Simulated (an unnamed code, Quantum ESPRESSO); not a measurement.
# Bi2Se3 quintuple layer, 1 layer against a metal electrode: the electrode's level over the Fermi level at a withheld member of a series

**Set-up.** Quantum ESPRESSO 7.5, PBE, GBRV ultrasoft. The slab is relaxed neutral under PBE-D3(BJ), then held. ESM with bc3: vacuum below and a metal electrode about 6 Å above the top atoms. Fermi-Dirac smearing of 0.004 Ry and a dense mesh. Charges are set per cell from the starting area. The series steps the charge of the slab (positive: electrons removed).

```tsv
charge of the slab	electrode's level over the Fermi level (eV)
1 ×10¹³ e/cm²	6.726
2 ×10¹³ e/cm²	7.717
3 ×10¹³ e/cm²	8.692
4.5 ×10¹³ e/cm²	10.152
6 ×10¹³ e/cm²	11.610
7 ×10¹³ e/cm²	12.583
```

One more run was made and is withheld. What is the electrode's level over the Fermi level at 8 ×10¹³ e/cm²?

**Worked estimate.** The rows at 6 ×10¹³ e/cm² and 7 ×10¹³ e/cm² give a slope of (12.583 − (11.610))/(7 − (6)) = 0.973, so a straight line gives 13.556 eV. A parabola through these and the row at 4.5 ×10¹³ e/cm² gives 13.557 eV.

**The withheld run.** 13.556 eV. The line misses by 0.000 and the parabola by +0.001 eV. Both misses are under 5 % of the step from the nearer row.

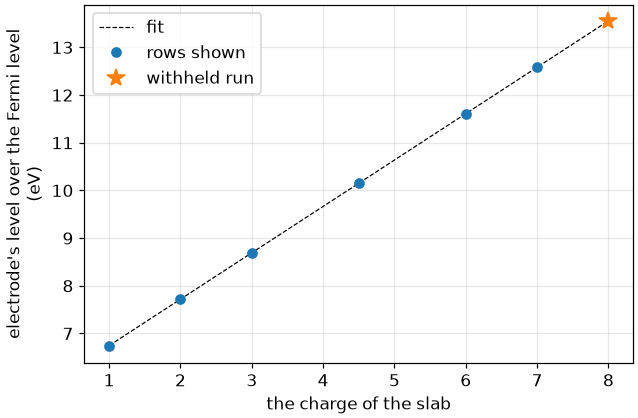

The rows shown, the fit and the withheld run.

Caveats: Vacuum fills the gap; ions don't answer the charge; added electrons can spill towards the electrode at the most negative charges. Charges count on the starting cell, which the relaxation changed by some per cent. Members without a usable value, or on the other side of zero field or charge, are not listed.

Measured cost of this study's runs, whether or not they are used above (Quantum ESPRESSO's pw.x, SCF, PBE, Bi2Se3, 5 atoms, k-mesh 18×18×1, cutoff 40 Ry): 10 runs, 2.6 to 3.5 min each, on 4 MPI ranks of Arm Neoverse V1, shared host.

[Logs are printed without paths, hosts, clocks, repeated set-up lines and the standing remarks that a program may print on its own settings, such as how far it seeks lower states.]
